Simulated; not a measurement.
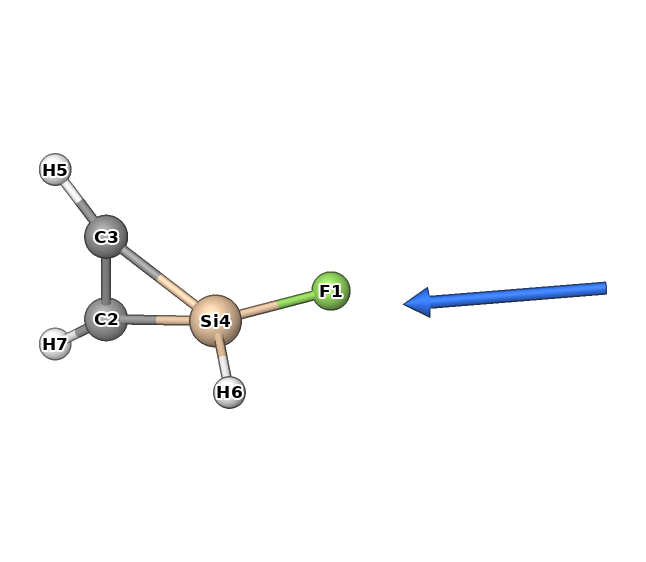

The arrow beside the molecule shows the direction of the dipole moment, from the negative to the positive end (its length means nothing). The computed structure is the end point of a PBE0-D4/def2-TZVP optimisation. No frequency run is at hand to confirm it as a minimum. Method: RKS PBE0-D4/def2-TZVP.

**Estimate the dipole moment.**

1.53 D; it points from the side of F1 to the side of H5, H7 (the outermost atoms at the two ends).

Run time: the PBE0-D4/def2-TZVP run behind this (7 atoms in its input) took 15 s (wall time) on 2 threads of Arm Neoverse V2. The host was shared, and the program was a development build.
